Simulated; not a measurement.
**Conductance against length: trans-(CH=CH)1 chain with isocyanide ends, between Au (111) faces with adatoms, and longer members**

Wanted: G and thermopower along the series, and a fit against length.

Method: DFT PBE, plane waves, PAW; relaxation of a junction, electrodes held but for their tips, in the first sound run; inputs show where later runs differ.

### Step 1. The starting structure

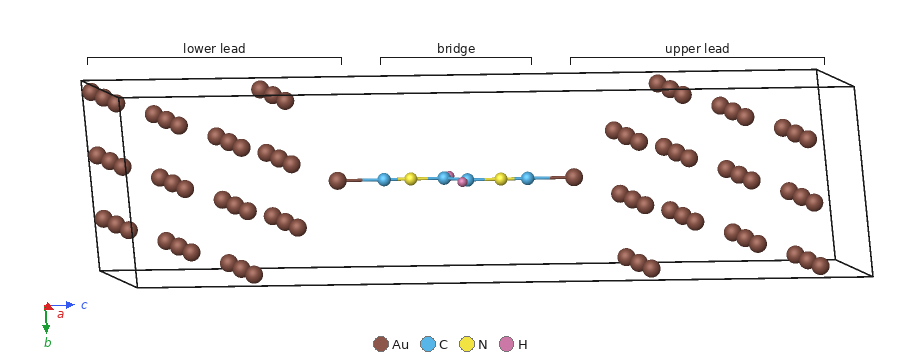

Start, viewed from the side, with the c axis across the page; gold brown, carbon blue, nitrogen yellow, hydrogen pink.

The cell holds 82 atoms: 74 Au, 4 C, 2 N and 2 H. Cell: a = 8.825 Å, b = 8.825 Å, c = 31.357 Å, α = 90.0°, β = 90.0°, γ = 60.0°. Electrodes: Au (111) 3x3 face with an adatom; the apex atoms were set 10.078 Å apart; the free molecule is [C-]#[N+]/C=C/[N+]#[C-]. Regions: lower lead, 37 atoms (37 Au); bridge, 8 atoms (4 C, 2 N and 2 H); upper lead, 37 atoms (37 Au). The structure is stacked along c, and the current runs across the ab planes.

### Step 2. Relaxation of the scattering region, 82 atoms, molecule oligoene 1, isocyanide ends, units 1

The bridge and the electrodes' tips relax, while 72 atoms stay at the lead's spacing, so that the ends still repeat as a lead.

input.yaml

```yaml
crystal:
  lattice:
    - [8.8246926292, 0.0, 0.0]
    - [4.4123463146, 7.6424079975, 0.0]
    - [0.0, 0.0, 31.3574573302]
  atoms:
    - { symbol: Au, position: [0.722222222, 0.722222222, 0.0] }
    - { symbol: Au, position: [0.722222222, 0.055555556, 0.0] }
    - { symbol: Au, position: [0.722222222, 0.388888889, 0.0] }
    - { symbol: Au, position: [0.055555556, 0.722222222, 0.0] }
    - { symbol: Au, position: [0.055555556, 0.055555556, 0.0] }
    - { symbol: Au, position: [0.055555556, 0.388888889, 0.0] }
    - { symbol: Au, position: [0.388888889, 0.722222222, 0.0] }
    - { symbol: Au, position: [0.388888889, 0.055555556, 0.0] }
    - { symbol: Au, position: [0.388888889, 0.388888889, 0.0] }
    - { symbol: Au, position: [0.833333333, 0.833333333, 0.076593491] }
    - { symbol: Au, position: [0.833333333, 0.166666667, 0.076593491] }
    - { symbol: Au, position: [0.833333333, 0.5, 0.076593491] }
    - { symbol: Au, position: [0.166666667, 0.833333333, 0.076593491] }
    - { symbol: Au, position: [0.166666667, 0.166666667, 0.076593491] }
    - { symbol: Au, position: [0.166666667, 0.5, 0.076593491] }
    - { symbol: Au, position: [0.5, 0.833333333, 0.076593491] }
    - { symbol: Au, position: [0.5, 0.166666667, 0.076593491] }
    - { symbol: Au, position: [0.5, 0.5, 0.076593491] }
    - { symbol: Au, position: [0.944444444, 0.944444444, 0.153186982] }
    - { symbol: Au, position: [0.944444444, 0.277777778, 0.153186982] }
    - { symbol: Au, position: [0.944444444, 0.611111111, 0.153186982] }
    - { symbol: Au, position: [0.277777778, 0.944444444, 0.153186982] }
    - { symbol: Au, position: [0.277777778, 0.277777778, 0.153186982] }
    - { symbol: Au, position: [0.277777778, 0.611111111, 0.153186982] }
    - { symbol: Au, position: [0.611111111, 0.944444444, 0.153186982] }
    - { symbol: Au, position: [0.611111111, 0.277777778, 0.153186982] }
    - { symbol: Au, position: [0.611111111, 0.611111111, 0.153186982] }
    - { symbol: Au, position: [0.055555556, 0.055555556, 0.229780472] }
    - { symbol: Au, position: [0.055555556, 0.388888889, 0.229780472] }
    - { symbol: Au, position: [0.055555556, 0.722222222, 0.229780472] }
    - { symbol: Au, position: [0.388888889, 0.055555556, 0.229780472] }
    - { symbol: Au, position: [0.388888889, 0.388888889, 0.229780472] }
    - { symbol: Au, position: [0.388888889, 0.722222222, 0.229780472] }
    - { symbol: Au, position: [0.722222222, 0.055555556, 0.229780472] }
    - { symbol: Au, position: [0.722222222, 0.388888889, 0.229780472] }
    - { symbol: Au, position: [0.722222222, 0.722222222, 0.229780472] }
    - { symbol: Au, position: [0.5, 0.5, 0.301012419] }
    - { symbol: C, position: [0.473622833, 0.499999984, 0.365489743] }
    - { symbol: "N", position: [0.458458017, 0.499999975, 0.402559182] }
    - { symbol: C, position: [0.43931232, 0.499999968, 0.448951347] }
    - { symbol: C, position: [0.560687667, 0.499999978, 0.474455162] }
    - { symbol: "N", position: [0.541541978, 0.499999978, 0.520847327] }
    - { symbol: C, position: [0.526377164, 0.499999986, 0.557916766] }
    - { symbol: H, position: [0.32514287, 0.499999984, 0.461742132] }
    - { symbol: H, position: [0.674857104, 0.499999979, 0.461664372] }
    - { symbol: Au, position: [0.5, 0.5, 0.62239409] }
    - { symbol: Au, position: [0.277777778, 0.277777778, 0.693626037] }
    - { symbol: Au, position: [0.277777778, 0.611111111, 0.693626037] }
    - { symbol: Au, position: [0.277777778, 0.944444444, 0.693626037] }
    - { symbol: Au, position: [0.611111111, 0.277777778, 0.693626037] }
    - { symbol: Au, position: [0.611111111, 0.611111111, 0.693626037] }
    - { symbol: Au, position: [0.611111111, 0.944444444, 0.693626037] }
    - { symbol: Au, position: [0.944444444, 0.277777778, 0.693626037] }
    - { symbol: Au, position: [0.944444444, 0.611111111, 0.693626037] }
    - { symbol: Au, position: [0.944444444, 0.944444444, 0.693626037] }
    - { symbol: Au, position: [0.388888889, 0.388888889, 0.770219528] }
    - { symbol: Au, position: [0.388888889, 0.722222222, 0.770219528] }
    - { symbol: Au, position: [0.388888889, 0.055555556, 0.770219528] }
    - { symbol: Au, position: [0.722222222, 0.388888889, 0.770219528] }
    - { symbol: Au, position: [0.722222222, 0.722222222, 0.770219528] }
    - { symbol: Au, position: [0.722222222, 0.055555556, 0.770219528] }
    - { symbol: Au, position: [0.055555556, 0.388888889, 0.770219528] }
    - { symbol: Au, position: [0.055555556, 0.722222222, 0.770219528] }
    - { symbol: Au, position: [0.055555556, 0.055555556, 0.770219528] }
    - { symbol: Au, position: [0.5, 0.5, 0.846813018] }
    - { symbol: Au, position: [0.5, 0.833333333, 0.846813018] }
    - { symbol: Au, position: [0.5, 0.166666667, 0.846813018] }
    - { symbol: Au, position: [0.833333333, 0.5, 0.846813018] }
    - { symbol: Au, position: [0.833333333, 0.833333333, 0.846813018] }
    - { symbol: Au, position: [0.833333333, 0.166666667, 0.846813018] }
    - { symbol: Au, position: [0.166666667, 0.5, 0.846813018] }
    - { symbol: Au, position: [0.166666667, 0.833333333, 0.846813018] }
    - { symbol: Au, position: [0.166666667, 0.166666667, 0.846813018] }
    - { symbol: Au, position: [0.611111111, 0.611111111, 0.923406509] }
    - { symbol: Au, position: [0.611111111, 0.944444444, 0.923406509] }
    - { symbol: Au, position: [0.611111111, 0.277777778, 0.923406509] }
    - { symbol: Au, position: [0.944444444, 0.611111111, 0.923406509] }
    - { symbol: Au, position: [0.944444444, 0.944444444, 0.923406509] }
    - { symbol: Au, position: [0.944444444, 0.277777778, 0.923406509] }
    - { symbol: Au, position: [0.277777778, 0.611111111, 0.923406509] }
    - { symbol: Au, position: [0.277777778, 0.944444444, 0.923406509] }
    - { symbol: Au, position: [0.277777778, 0.277777778, 0.923406509] }
kpoints:
  mp_grid: { grid: [2, 2, 1] }
scf:
  occupations: { method: fermi_dirac, width: 0.1 }
hamiltonian:
  xc: pbe
relax:
  constraints:
    - { sites: [0, 1, 2, 3, 4, 5, 6, 7, 8, 9, 10, 11, 12, 13, 14, 15, 16, 17, 18, 19, 20, 21, 22, 23, 24, 25, 26, 27, 28, 29, 30, 31, 32, 33, 34, 35, 46, 47, 48, 49, 50, 51, 52, 53, 54, 55, 56, 57, 58, 59, 60, 61, 62, 63, 64, 65, 66, 67, 68, 69, 70, 71, 72, 73, 74, 75, 76, 77, 78, 79, 80, 81] }
  f_tol: 0.05
  max_steps: 35
```

Command:

```sh
$ dft run input.yaml --threads 16 --pin off --max-ram 61440MiB --backend cuda --events-out ev --progress --plain --runs-dir out --max-vram 78GiB
```

Numbers of over 12 decimals in the logs are rounded to 6 here.

Output:

```text
Engine: dft, aarch64-unknown-linux-gnu
Pseudopotentials: kind: paw
Pseudopotential: Au, paw, valence charge 19, recommended cutoff 420 eV (normal), Au.paw
Pseudopotential: C, paw, valence charge 4, recommended cutoff 420 eV (normal), C.paw
Pseudopotential: N, paw, valence charge 5, recommended cutoff 420 eV (normal), N.paw
Pseudopotential: H, paw, valence charge 1, recommended cutoff 420 eV (normal), H.paw
Functional definition: PBE
  parameter kappa = 0.804
  parameter beta = 0.066725
  exchange = pbe_x(kappa = kappa, mu = beta*pi^2/3)
  correlation = pbe_c(beta = beta)
[...]
Crystal: 82 atoms, lattice volume = 2114.807 Å³
Basis set: ecut = 420 eV, 41319 PW (Γ), exchange–correlation on 120×120×432 points (8 copies of the dense FFT grid, shifted against one another)
Bands: 861, of which v1, the nominal top of the filled ones, is band 717 counted from 1 (716 counted from 0)
Symmetry: 2 space group operations
Space group: P-1 (ITA 2), of the structure as read, at distance tolerance 1.3e-4 Å
k-points: 4
Non-local potential: Au, projectors of the file, l = 0: 3, l = 1: 2, l = 2: 2, l = 3: 1
Non-local potential: C, projectors of the file, l = 0: 2, l = 1: 2, l = 2: 1
Non-local potential: N, projectors of the file, l = 0: 2, l = 1: 2, l = 2: 1
Non-local potential: H, projectors of the file, l = 0: 2, l = 1: 1
PAW form: soft (Blöchl's): semilocal exchange-correlation on the pseudo side does not see the compensation charge
PAW one-centre angular grid: Au, 590 points (default); XC on 64 Gauss nodes
PAW one-centre angular grid: C, 110 points (default); XC on 64 Gauss nodes
PAW one-centre angular grid: N, 110 points (default); XC on 64 Gauss nodes
PAW one-centre angular grid: H, 110 points (default); XC on 64 Gauss nodes
Initial density: superposition of atomic densities (neutral atoms: chi_scale 0, normalization atom), corrected by the library's trained network
Initial wavefunctions: pseudopotential atomic-orbital guess
[...]
Functional: x = pbe(κ = 0.804, μ = 0.219515), c = pbe(β = 0.066725)
SCF iter   1: F=—  HF=-974842.168039 eV  |F-HF|=—  |Δ(HF+E_count)|=         —  Δρ=4.56e-3  dr2=8.76e0  ethr=1.77e-3  ⟨swp⟩=6.0  Hψ=12958  notcnv=0  defer=201
preconditioner: auto → LDOS  [metal: Δε(μ)=0.080 eV  Ē_g=9.096 eV  σ=0.100 eV  W_gap=0.19  n_scr=612 (ndim 8)  ℏωp=23.4 eV  f_vac=0.318  D(μ)=39.30/eV (n_scr^D=240)  β→1.0]
SCF iter   2: F=—  HF=-974843.350931 eV  |F-HF|=—  |Δ(HF+E_count)|=    1.18e0  Δρ=1.27e-2  dr2=2.61e1  ethr=6.11e-4  ⟨swp⟩=3.0  Hψ=5798  notcnv=0  defer=417  recentre
[...]
SCF iter   8: F=-974841.718157 eV  HF=-974841.718204 eV  |F-HF|=4.68e-5  |Δ(HF+E_count)|=   6.56e-5  Δρ=4.51e-5  dr2=6.21e-5  ethr=4.36e-9  ⟨swp⟩=3.0  Hψ=12164  notcnv=0
SCF 1 converged in 8 iterations: F = -974841.718157 eV  dr2 = 6.21e-5
  greatest PAW one-centre occupation: 1.000 electrons in one spin orbital (limit 2), on the Au atom at site 47 (counted from 0), in its partial waves of l = 0
relax step   1: F+E_penalty+E_count = -974841.71815725 eV  Δ(F+E_penalty+E_count) = +0.000e0 eV  max|allowed force component| = 4.202e0 eV/Å  Δτ_max = 0.0000 Å  (8 SCF iters, dr2 threshold 6.25e-5 eV, accepted)
[...]
iter 1 solved again at ethr=5.45e-5 eV; its pass at ethr=3.10e-3 eV (dr2=7.81e-1 eV) is discarded
SCF iter   1: F=—  HF=-974842.099844 eV  |F-HF|=—  |Δ(HF+E_count)|=         —  Δρ=4.18e-3  dr2=7.94e-1  ethr=5.45e-5  ⟨swp⟩=1.2  Hψ=12182  notcnv=0  defer=315
preconditioner: auto → LDOS  [metal: Δε(μ)=0.077 eV  Ē_g=9.042 eV  σ=0.100 eV  W_gap=0.19  n_scr=612 (ndim 8)  ℏωp=23.4 eV  f_vac=0.318  D(μ)=39.69/eV (n_scr^D=240)  β→1.0]
SCF iter   2: F=—  HF=-974842.062304 eV  |F-HF|=—  |Δ(HF+E_count)|=   3.75e-2  Δρ=2.27e-3  dr2=1.09e-1  ethr=5.45e-5  ⟨swp⟩=3.0  Hψ=5131  notcnv=0  defer=315
[...]
SCF iter   7: F=-974842.055823 eV  HF=-974842.055815 eV  |F-HF|=7.85e-6  |Δ(HF+E_count)|=   1.41e-5  Δρ=1.26e-5  dr2=3.30e-6  ethr=6.97e-9  ⟨swp⟩=3.0  Hψ=11441  notcnv=0
SCF 2 converged in 7 iterations: F = -974842.055823 eV  dr2 = 3.30e-6
relax step   2: F+E_penalty+E_count = -974842.05582271 eV  Δ(F+E_penalty+E_count) = -3.377e-1 eV  max|allowed force component| = 1.941e0 eV/Å  Δτ_max = 0.0942 Å  (7 SCF iters, dr2 threshold 1.00e-4 eV, accepted)
[...]
relax step   3: F+E_penalty+E_count = -974842.16391245 eV  Δ(F+E_penalty+E_count) = -1.081e-1 eV  max|allowed force component| = 2.640e-1 eV/Å  Δτ_max = 0.1129 Å  (7 SCF iters, dr2 threshold 1.00e-4 eV, accepted)
[...]
relax step   4: F+E_penalty+E_count = -974842.17476624 eV  Δ(F+E_penalty+E_count) = -1.085e-2 eV  max|allowed force component| = 2.868e-1 eV/Å  Δτ_max = 0.0233 Å  (6 SCF iters, dr2 threshold 4.36e-6 eV, accepted)
[...]
relax step   5: F+E_penalty+E_count = -974842.18142260 eV  Δ(F+E_penalty+E_count) = -6.656e-3 eV  max|allowed force component| = 1.822e-1 eV/Å  Δτ_max = 0.0265 Å  (5 SCF iters, dr2 threshold 5.14e-6 eV, accepted)
[...]
relax step   6: F+E_penalty+E_count = -974842.18499219 eV  Δ(F+E_penalty+E_count) = -3.570e-3 eV  max|allowed force component| = 1.003e-1 eV/Å  Δτ_max = 0.0500 Å  (5 SCF iters, dr2 threshold 1.34e-5 eV, accepted)
[...]
relax step   7: F+E_penalty+E_count = -974842.19026737 eV  Δ(F+E_penalty+E_count) = -5.275e-3 eV  max|allowed force component| = 4.732e-2 eV/Å  Δτ_max = 0.0350 Å  (5 SCF iters, dr2 threshold 3.05e-6 eV, accepted)
[...]
relax step   8: F+E_penalty+E_count = -974842.19026799 eV  Δ(F+E_penalty+E_count) = -6.139e-7 eV  max|allowed force component| = 4.756e-2 eV/Å  Δτ_max = 0.0000 Å  (4 SCF iters, accepted)
[...]
- { symbol: Au, position: [0.277778, 0.611111111, 0.153187] }
    - { symbol: Au, position: [0.611111, 0.944444, 0.153187] }
    - { symbol: Au, position: [0.611111, 0.277777778, 0.153187] }
    - { symbol: Au, position: [0.611111111, 0.611111111, 0.153187] }
    - { symbol: Au, position: [0.055556, 0.055556, 0.229780] }
    - { symbol: Au, position: [0.055556, 0.388889, 0.229780] }
    - { symbol: Au, position: [0.055556, 0.722222222, 0.229780] }
    - { symbol: Au, position: [0.388889, 0.055556, 0.229780] }
    - { symbol: Au, position: [0.388889, 0.388889, 0.229780] }
    - { symbol: Au, position: [0.388889, 0.722222222, 0.229780] }
    - { symbol: Au, position: [0.722222, 0.055556, 0.229780] }
    - { symbol: Au, position: [0.722222, 0.388889, 0.229780] }
    - { symbol: Au, position: [0.722222, 0.722222222, 0.229780] }
    - { symbol: Au, position: [0.500267, 0.503229, 0.302510] }
    - { symbol: C, position: [0.492392, 0.500845, 0.365668] }
    - { symbol: N, position: [0.480863, 0.500847, 0.403469] }
    - { symbol: C, position: [0.447573, 0.498180, 0.445820] }
    - { symbol: C, position: [0.552427, 0.501820, 0.477587] }
    - { symbol: N, position: [0.519137, 0.499153, 0.519937] }
    - { symbol: C, position: [0.507608, 0.499155, 0.557739] }
    - { symbol: H, position: [0.329412, 0.493445, 0.453405] }
    - { symbol: H, position: [0.670588, 0.506555, 0.470001] }
    - { symbol: Au, position: [0.499733, 0.496771, 0.620897] }
    - { symbol: Au, position: [0.277778, 0.277777778, 0.693626] }
    - { symbol: Au, position: [0.277778, 0.611111111, 0.693626] }
    - { symbol: Au, position: [0.277778, 0.944444, 0.693626] }
    - { symbol: Au, position: [0.611111, 0.277777778, 0.693626] }
    - { symbol: Au, position: [0.611111111, 0.611111111, 0.693626] }
    - { symbol: Au, position: [0.611111, 0.944444, 0.693626] }
    - { symbol: Au, position: [0.944444, 0.277777778, 0.693626] }
    - { symbol: Au, position: [0.944444, 0.611111111, 0.693626] }
    - { symbol: Au, position: [0.944444444, 0.944444, 0.693626] }
    - { symbol: Au, position: [0.388889, 0.388889, 0.770220] }
    - { symbol: Au, position: [0.388889, 0.722222222, 0.770220] }
    - { symbol: Au, position: [0.388889, 0.055556, 0.770220] }
    - { symbol: Au, position: [0.722222, 0.388889, 0.770220] }
    - { symbol: Au, position: [0.722222, 0.722222222, 0.770220] }
    - { symbol: Au, position: [0.722222, 0.055556, 0.770220] }
    - { symbol: Au, position: [0.055556, 0.388889, 0.770220] }
    - { symbol: Au, position: [0.055556, 0.722222222, 0.770220] }
    - { symbol: Au, position: [0.055556, 0.055556, 0.770220] }
    - { symbol: Au, position: [0.500000, 0.500000, 0.846813] }
    - { symbol: Au, position: [0.500000, 0.833333, 0.846813] }
    - { symbol: Au, position: [0.500000, 0.166667, 0.846813] }
    - { symbol: Au, position: [0.833333, 0.500000, 0.846813] }
    - { symbol: Au, position: [0.833333333, 0.833333, 0.846813] }
    - { symbol: Au, position: [0.833333, 0.166667, 0.846813] }
    - { symbol: Au, position: [0.166667, 0.500000, 0.846813] }
    - { symbol: Au, position: [0.166667, 0.833333, 0.846813] }
    - { symbol: Au, position: [0.166667, 0.166667, 0.846813] }
    - { symbol: Au, position: [0.611111111, 0.611111111, 0.923407] }
    - { symbol: Au, position: [0.611111, 0.944444, 0.923407] }
    - { symbol: Au, position: [0.611111, 0.277777778, 0.923407] }
    - { symbol: Au, position: [0.944444, 0.611111111, 0.923407] }
    - { symbol: Au, position: [0.944444444, 0.944444, 0.923407] }
    - { symbol: Au, position: [0.944444, 0.277777778, 0.923407] }
    - { symbol: Au, position: [0.277778, 0.611111111, 0.923407] }
    - { symbol: Au, position: [0.277778, 0.944444, 0.923407] }
    - { symbol: Au, position: [0.277778, 0.277777778, 0.923407] }
```

It took 14 s on 1 × NVIDIA GB200 with 16 threads of Arm Neoverse V2, shared host; peak memory 1.8 GiB.

Relaxation path:

```
step  energy less that of the first step (eV)  largest force component (eV/Å)
   1                                   0.0000                          4.2018
   2                                  -0.3377                          1.9405
   3                                  -0.4458                          0.2640
   4                                  -0.4566                          0.2868
   5                                  -0.4633                          0.1822
   6                                  -0.4668                          0.1003
   7                                  -0.4721                          0.0473
   8                                  -0.4721                          0.0476
```

The run keeps the 2 symmetry operations that it works with, so distortions that break them were not tested.

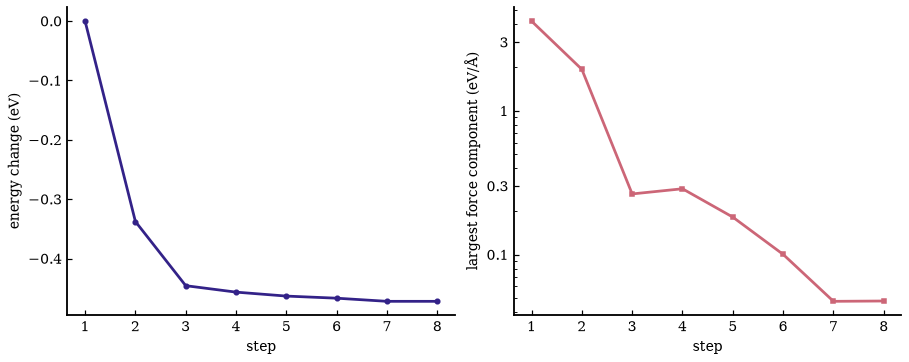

Energy and largest force along the relaxation.

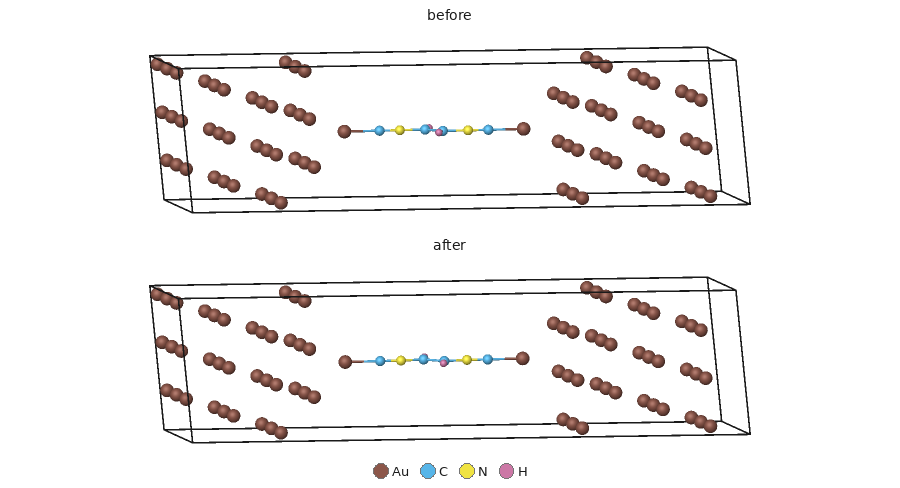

Before and after, at one scale.

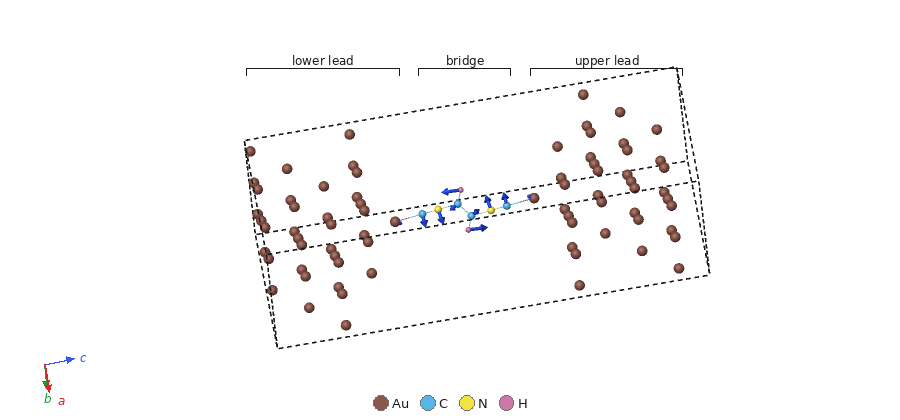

Displacements in the relaxation, exaggerated; the longest in the cell stands for 0.27 Å.

The atoms that moved most (Å):

```
atom      dx      dy      dz  length
 H45  -0.009   0.050   0.261   0.266
 H44   0.009  -0.050  -0.261   0.266
 N39   0.201   0.006   0.029   0.204
 N42  -0.201  -0.006  -0.029   0.204
 C38   0.169   0.006   0.006   0.170
 C43  -0.169  -0.006  -0.006   0.170
 C40   0.065  -0.014  -0.098   0.119
 C41  -0.065   0.014   0.098   0.119
```

Numbers from this step:

| Quantity | Value |
| --- | --- |
| energy at zero smearing | -974841.5734 eV |

The largest force component on a free atom ends at 0.048 eV/Å, under the limit of 0.05. The apex atoms end 9.98 Å apart, and their nearest bridge atoms lie at 1.98 Å (Au–C) and 1.98 Å (Au–C).

(Continued in part 2 of 6.)

[Logs are printed without paths, hosts, clocks, repeated set-up lines and the standing remarks that a program may print on its own settings, such as how far it seeks lower states.]

[Hosts, paths, dates, database ids (printed as entryN), source tags and the programs' standing remarks are cut or masked in the printed files.]
